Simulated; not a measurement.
## A series of single points on TaO2

System: TaO2 (slab, 3 atoms in the cell).
Method: DFT PBE+D3(BJ), scalar-relativistic, plane waves, PAW, PAW set soft_1, no spin polarisation.

The 7 runs differ only in the geometry, by a strain of the cell at fixed fractional positions. Against run 4, the strain is εxx = η and εyy = η.

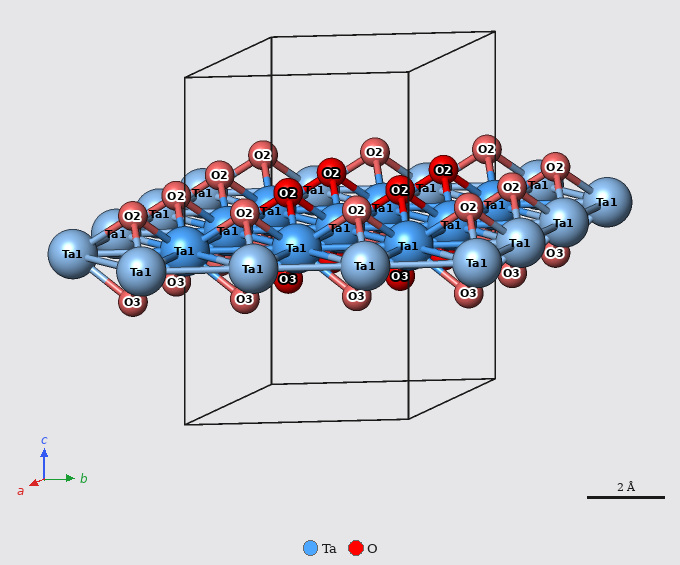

Figure 1. The structure of run 4 (ball-and-stick view of the 2 × 2 repeat of the cell, with the vacuum cut short, seen slightly off an axis; neighbours outside the cell are drawn fainter; atoms are numbered from 1 in the order of the input). An atom can appear more than once, as a periodic image.

**Input of run 4**
```yaml
crystal:
  lattice:
    - [2.966, 0.0, 0.0]
    - [-1.483, 2.5686313476, 0.0]
    - [0.0, 0.0, 32.0]
  atoms:
    - { symbol: Ta, position: [0.0, 0.0, 0.5] }
    - { symbol: O, position: [0.3333333333, 0.6666666667, 0.536] }
    - { symbol: O, position: [0.3333333333, 0.6666666667, 0.464] }
  periodic: [true, true, false]
basis:
  ecutwfc: 420
kpoints:
  mp_grid: { grid: [18, 18, 1] }
hamiltonian:
  xc: pbe
  pseudopotentials: { kind: paw, paw: { folder: soft_1 } }
  dispersion: d3bj
scf:
  occupations: { method: gaussian, width: 0.1 }
output:
  forces: true
  stress: true
  eigenvalues: true
```

Command:
```bash
dft run input.yaml --threads 1 --pin off --max-ram 3072MiB --backend cpu --events-out ev --progress --plain --runs-dir out
```

Lattice vectors (Å) and fractional positions of run 4:
```
   2.966000    0.000000    0.000000
  -1.483000    2.568631    0.000000
   0.000000    0.000000   32.000000
Ta  0.000000  0.000000  0.500000
O   0.333333  0.666667  0.536000
O   0.333333  0.666667  0.464000
```

Run 2 differs from it as follows:
```diff
-    - [2.966, 0.0, 0.0]
-    - [-1.483, 2.5686313476, 0.0]
+    - [2.847, 0.0, 0.0]
+    - [-1.4235, 2.4655743246, 0.0]
```

**Results, with one run withheld**

```tsv
run	strain parameter η (%)	free energy per atom, from the lowest run given (meV)
1	−6.0013	252.58
2	−4.0121	?
3	−2.0229	32.01
4	0.0000	0.00
5	1.9892	12.14
6	3.9784	61.59
7	6.0013	144.53
```

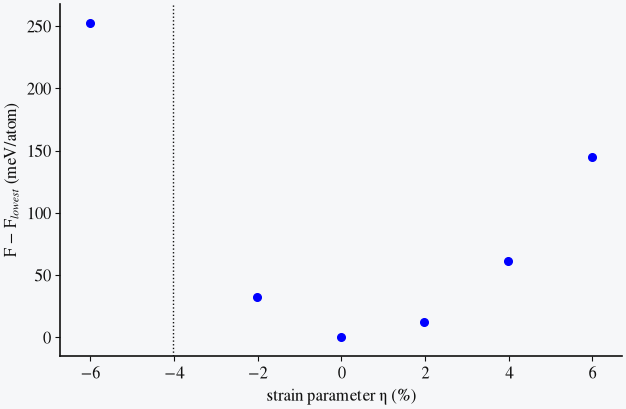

Figure 2. Free energy per atom of the runs given; the dotted line marks run 2.

What should run 2 give?

A cubic polynomial in the coordinate, fitted to the 6 runs given, misses them by at most 0.20 meV per atom. With x = η − 0.6574, it reads F = −0.66711 + 2.7809 x + 5.2593 x² − 0.13058 x³ (meV per atom). At run 2 it gives 114.32 meV per atom, and the run itself gives 113.75. The fit has its minimum at η = 0.3956 %. The miss comes from the order of the polynomial or from scatter in that run; these data can't tell which.

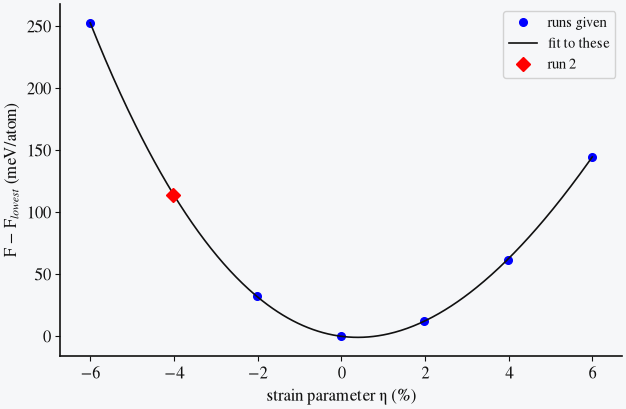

Figure 3. The fit and the withheld run.

**Output, shortened to warnings, some set-up lines, iterations and results (run 2)**
```
Basis set: ecut = 420 eV, 4379 PW (Γ), exchange–correlation on 40×40×432 points (8 copies of the dense FFT grid, shifted against one another)
Symmetry: 12 space group operations
k-points: 37 of 324 (time reversal used)
Initial density: superposition of atomic densities (neutral atoms: chi_scale 0, normalization atom)
[...]
SCF iter   1: F=—  HF=-11072.936755 eV  |F-HF|=—  |Δ(HF+E_count)|=         —  Δρ=6.96e-2  dr2=1.08e1  ethr=3.10e-3  ⟨swp⟩=12.6  Hψ=5601  notcnv=0
SCF iter   2: F=—  HF=-11070.344478 eV  |F-HF|=—  |Δ(HF+E_count)|=    2.59e0  Δρ=2.69e-2  dr2=1.95e0  ethr=3.10e-3  ⟨swp⟩=4.9  Hψ=2324  notcnv=0  defer=7
SCF iter   3: F=—  HF=-11070.222674 eV  |F-HF|=—  |Δ(HF+E_count)|=   1.22e-1  Δρ=1.41e-2  dr2=4.92e-1  ethr=3.10e-3  ⟨swp⟩=4.5  Hψ=2026  notcnv=0  defer=8
SCF iter   4: F=—  HF=-11070.140006 eV  |F-HF|=—  |Δ(HF+E_count)|=   8.27e-2  Δρ=3.45e-3  dr2=3.29e-2  ethr=1.97e-3  ⟨swp⟩=3.6  Hψ=1361  notcnv=0  defer=8
SCF iter   5: F=—  HF=-11070.139185 eV  |F-HF|=—  |Δ(HF+E_count)|=   8.21e-4  Δρ=1.71e-3  dr2=3.42e-3  ethr=1.32e-4  ⟨swp⟩=3.5  Hψ=1693  notcnv=0  defer=9
SCF iter   6: F=—  HF=-11070.142479 eV  |F-HF|=—  |Δ(HF+E_count)|=   3.29e-3  Δρ=8.33e-4  dr2=6.07e-4  ethr=1.37e-5  ⟨swp⟩=3.6  Hψ=1369  notcnv=0  defer=9
SCF iter   7: F=—  HF=-11070.144269 eV  |F-HF|=—  |Δ(HF+E_count)|=   1.79e-3  Δρ=2.00e-4  dr2=4.14e-5  ethr=2.43e-6  ⟨swp⟩=3.5  Hψ=1380  notcnv=0  defer=9
SCF iter   8: F=—  HF=-11070.144496 eV  |F-HF|=—  |Δ(HF+E_count)|=   2.27e-4  Δρ=3.82e-5  dr2=1.80e-6  ethr=1.66e-7  ⟨swp⟩=3.4  Hψ=1349  notcnv=0  defer=9
SCF iter   9: F=-11070.144507 eV  HF=-11070.144506 eV  |F-HF|=9.75e-7  |Δ(HF+E_count)|=   9.63e-6  Δρ=8.00e-6  dr2=7.96e-8  ethr=4.00e-10  ⟨swp⟩=15.1  Hψ=6234  notcnv=0
SCF 1 converged in 9 iterations: F = -11070.144507 eV  dr2 = 7.96e-8
SCF converged after 9 iterations
Free energy (F): -11070.144507 eV
Harris-Foulkes:  -11070.144506 eV  (|F-HF|=9.75e-7)
Internal energy: -11070.128542 eV  (E = F + TS)
E sigma→0 (E₀):  -11070.136524 eV
Entropy (-TS):   -0.015965 eV (-5.322 meV/atom)
Fermi energy:    -6.662003 eV
--- Per-component energies (eV) ---
  E_band       = -645.112574
  E_kinetic    = 738.209656
  E_local      = -57062.743650  (includes V_loc(G=0)·N_el)
  E_nonlocal   = 95.617167
  E_hartree    = 28096.787311
  E_xc         = -466.448927
  E_vxc        = -418.969026  (∫ρ·V_xc dr)
  E_paw        = -8631.230204  (= ΣΔE_a)
  E_vpaw       = -190.789992  (= ΣTr[D̂ρ^β])
  E_aug_tail   = 0.001712  (compensation charges beyond the density's cutoff)
  E_ewald      = 26160.144595
  E_disp       = -0.466201  (pairwise vdW)
  E_smearing   = -0.015965  (= −TS)
  E_closure    = -0.000000  (closes the sum)
  Σ components = -11070.144507   (vs F -11070.144507, Δ=0.00e0)
--- Forces (eV/Å), atoms counted from 1 ---
  atom   1  Ta     0.00000000    -0.00000000     0.00000000
  atom   2  O     -0.00000000    -0.00000000     2.01539254
  atom   3  O     -0.00000000    -0.00000000    -2.01539254
  max |Σ_I F_I| component: 2.96e-16 eV/Å
--- 2D stress c σ (N/m, compression-positive) ---
       18.006048       0.000000       0.000000
        0.000000      18.006048       0.000000
        0.000000       0.000000       0.000000
  P = ½ c Tr σ = 18.0060 N/m
```

Notes: Spin–orbit coupling is left out, which matters for Ta. The cell holds an odd number of electrons but the run has no spin polarisation, so a band is left half filled.

Time and hardware: 7 timed runs behind this (PBE+D3(BJ) single point; inputs of 3 atoms) took 12 to 15 s of wall time each (median 13 s), on one thread of Arm Neoverse V2. The hosts were shared, and the program was a development build.
